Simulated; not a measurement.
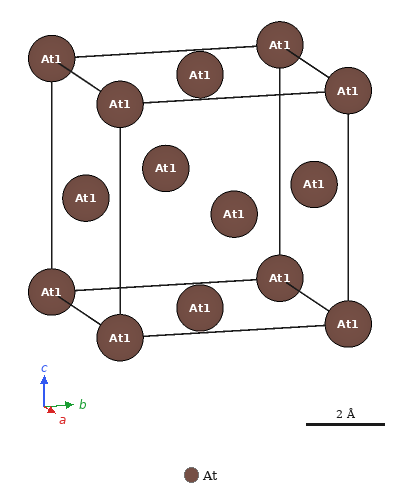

*The input geometry (ball-and-stick view of the cell 4 times as large as that of the calculation, set on its symmetry axes, seen slightly off an axis; atoms are numbered from 1 in the order of the input).*

# At: single-point calculation

- system: At (Fm-3m, 1 atom in the cell)
- method: DFT PBE, scalar-relativistic, plane waves, PAW, no spin polarisation

The structure was built on a prototype by a generator; it need not be a known phase. It belongs to a series of runs on one base structure; here: volume 57.726 Å³/atom. Figures and captions count atoms from 1; the log counts them from 0 in places.

The input
```yaml
crystal:
  lattice:
    - [0.0, 3.0674714542, 3.0674714542]
    - [3.0674714542, 0.0, 3.0674714542]
    - [3.0674714542, 3.0674714542, 0.0]
  atoms:
    - { symbol: At, position: [0.0, 0.0, 0.0] }
basis:
  ecutwfc: 600
  ecutrho_ratio: 5
kpoints:
  mp_grid: { grid: [6, 6, 6] }
hamiltonian:
  xc: pbe
scf:
  occupations: { method: gaussian, width: 0.05 }
output:
  forces: true
  stress: true
  eigenvalues: true
```

Machine: 2 threads of Arm Neoverse N1, 16 GiB of memory available, shared host.

Launched with:
```bash
dft run input.yaml --threads 2 --pin off --max-ram 3072MiB --backend cpu --events-out ev --progress --plain --runs-dir out
```

The program's output
```
Warning: basis.ecutwfc = 600 eV is below the records' recommended 620 eV, and the density's cutoff is lower with it unless basis.ecutrho_ratio is high enough to keep the records' density cutoff: compare with a run at a higher cutoff
Engine: dft, aarch64-unknown-linux-gnu
Pseudopotentials: kind: paw
Pseudopotential: At, paw, valence charge 25, recommended cutoff 620 eV (normal), At.paw
Functional definition: PBE
  parameter kappa = 0.804
  parameter beta = 0.06672455060314922
  exchange = pbe_x(kappa = kappa, mu = beta*pi^2/3)
  correlation = pbe_c(beta = beta)
Crystal: 1 atoms, lattice volume = 57.726 Å³
Basis set: ecut = 600 eV, 1917 PW (Γ), exchange–correlation on 80×80×80 points (8 copies of the dense FFT grid, shifted against one another)
Bands: 17, of which v1, the nominal top of the filled ones, is band 13 counted from 1 (12 counted from 0)
Symmetry: 48 space group operations
Space group: Fm-3m (ITA 225), of the structure as read, at distance tolerance 3.9e-5 Å
k-points: 16 of 216
Non-local potential: At, projectors of the file, l = 0: 3, l = 1: 3, l = 2: 3, l = 3: 2
PAW form: soft (Blöchl's): semilocal exchange-correlation on the pseudo side does not see the compensation charge
PAW one-centre angular grid: At, 590 points (default); XC on 64 Gauss nodes
Initial density: superposition of atomic densities (chi_scale 0.1, normalization cell)
Initial wavefunctions: pseudopotential atomic-orbital guess
Functional: x = pbe(κ = 0.804, μ = 0.2195149727645171), c = pbe(β = 0.06672455060314922)
SCF iter   1: F=—  HF=-17754.003832 eV  |F-HF|=—  |Δ(HF+E_count)|=         —  Δρ=3.96e-3  dr2=1.92e-2  ethr=3.10e-3  ⟨swp⟩=5.3  Hψ=1449  notcnv=0
preconditioner: auto → LDOS  [insulator: Δε(μ)=0.156 eV  Ē_g=12.207 eV  σ=0.050 eV  W_gap=0.54  n_scr=14 (ndim 8)  ℏωp=12.9 eV  f_vac=0.187  D(μ)=4.94/eV (n_scr^D=58)  ε∞_Penn≈2.1  β→1.0]
SCF iter   2: F=—  HF=-17754.001041 eV  |F-HF|=—  |Δ(HF+E_count)|=   2.79e-3  Δρ=1.96e-3  dr2=3.64e-3  ethr=7.69e-5  ⟨swp⟩=2.1  Hψ=507  notcnv=0  defer=6
SCF iter   3: F=—  HF=-17754.001200 eV  |F-HF|=—  |Δ(HF+E_count)|=   1.59e-4  Δρ=9.29e-4  dr2=3.32e-4  ethr=1.46e-5  ⟨swp⟩=2.6  Hψ=430  notcnv=0  defer=6
SCF iter   4: F=—  HF=-17754.001084 eV  |F-HF|=—  |Δ(HF+E_count)|=   1.16e-4  Δρ=1.13e-4  dr2=4.31e-6  ethr=1.33e-6  ⟨swp⟩=2.2  Hψ=409  notcnv=0  defer=6
SCF iter   5: F=—  HF=-17754.001103 eV  |F-HF|=—  |Δ(HF+E_count)|=   1.92e-5  Δρ=1.23e-5  dr2=8.30e-8  ethr=4.00e-10  ⟨swp⟩=6.6  Hψ=1709  notcnv=0
SCF iter   6: F=-17754.001103 eV  HF=-17754.001103 eV  |F-HF|=1.58e-9  |Δ(HF+E_count)|=   8.57e-8  Δρ=2.31e-6  dr2=3.94e-9  ethr=3.32e-10  ⟨swp⟩=3.1  Hψ=1096  notcnv=0
SCF 1 converged in 6 iterations: F = -17754.001103 eV  dr2 = 3.94e-9
  greatest PAW one-centre occupation: 1.000 electrons in one spin orbital (limit 2), on the At atom at site 0 (counted from 0), in its partial waves of l = 0
```

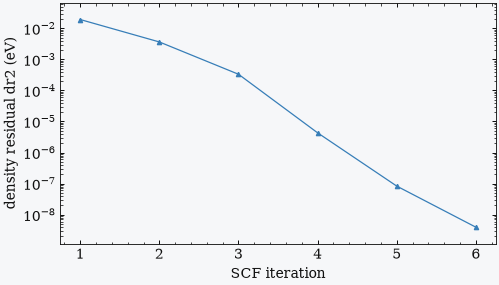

*Convergence of the self-consistent field: density residual dr2 against the SCF iteration.*

The residual falls at every step.

```
SCF converged after 6 iterations
Free energy (F): -17754.001103 eV
Harris-Foulkes:  -17754.001103 eV  (|F-HF|=1.58e-9)
Internal energy: -17753.994918 eV  (E = F + TS)
E sigma→0 (E₀):  -17753.998011 eV
Entropy (-TS):   -0.006185 eV (-6.185 meV/atom)
Fermi energy:    3.982341 eV
--- Per-component energies (eV) ---
  E_band       = -1296.125176
  E_kinetic    = 871.234547
  E_local      = -8638.358160  (includes V_loc(G=0)·N_el)
  E_nonlocal   = 2007.545516
  E_hartree    = 2840.805713
  E_xc         = -257.318248
  E_vxc        = -300.812262  (∫ρ·V_xc dr)
  E_paw        = -11214.976215  (= ΣΔE_a)
  E_vpaw       = -917.342131  (= ΣTr[D̂ρ^β])
  E_aug_tail   = -0.000054  (compensation charges beyond the density's cutoff)
  E_ewald      = -3362.928016
  E_smearing   = -0.006185  (= −TS)
  E_closure    = -0.000000  (closes the sum)
  Σ components = -17754.001103   (vs F -17754.001103, Δ=0.00e0)
--- Forces (eV/Å), atoms counted from 1 ---
  atom   1  At    -0.00000000    -0.00000000    -0.00000000
  max |Σ_I F_I| component: 6.57e-32 eV/Å
--- Stress (GPa, compression-positive) ---
       -2.984437       0.000000       0.000000
        0.000000      -2.984437       0.000000
        0.000000       0.000000      -2.984437
  P = ⅓ Tr σ = -2.9844 GPa (-29.844 kbar)
--- Band table (eV; the first three rows and the last of 16) ---
  k-point 0: bands = ["-176.4795", "-106.8312", "-106.8312", "-106.8312", "-29.8269", "-29.8269", "-29.8269", "-29.8264", "-29.8264", "-9.8251", "4.4949", "4.4949", "4.4949", "8.3066", "13.3840", "13.3840", "13.3840"]
  k-point 1: bands = ["-176.4795", "-106.8312", "-106.8312", "-106.8312", "-29.8268", "-29.8268", "-29.8267", "-29.8261", "-29.8261", "-9.7511", "3.4958", "4.4002", "4.4002", "9.3432", "12.6164", "13.6262", "13.6262"]
  k-point 2: bands = ["-176.4795", "-106.8312", "-106.8312", "-106.8312", "-29.8270", "-29.8270", "-29.8263", "-29.8250", "-29.8250", "-9.5953", "2.1852", "4.2242", "4.2242", "9.9179", "13.2564", "13.2564", "13.5417"]
  k-point 15: bands = ["-176.4795", "-106.8312", "-106.8312", "-106.8312", "-29.8269", "-29.8268", "-29.8254", "-29.8248", "-29.8238", "-9.4096", "2.2089", "2.9624", "3.3202", "10.4756", "11.5861", "14.3042", "14.3306"]
```

Results in brief

```json
{"quantity": "outcome", "value": "converged"}
{"quantity": "space group (tolerance 0.01 Å)", "value": "Fm-3m (225)"}
{"quantity": "electrons treated", "value": "25"}
{"quantity": "free energy", "value": "−17754.0011 eV"}
{"quantity": "Fermi energy", "value": "3.982 eV"}
{"quantity": "gap on the k-point mesh", "value": "none (metallic)"}
{"quantity": "pressure", "value": "−2.98 GPa"}
{"quantity": "largest force (length of the vector)", "value": "under 0.001 eV/Å"}
{"quantity": "wall time", "value": "1.6 s (CPU time 2.9 s)"}
{"quantity": "peak memory", "value": "0.32 GiB"}
```

Warnings of the run: the cutoff is below the recommended one. Spin–orbit coupling is left out, which matters for At.
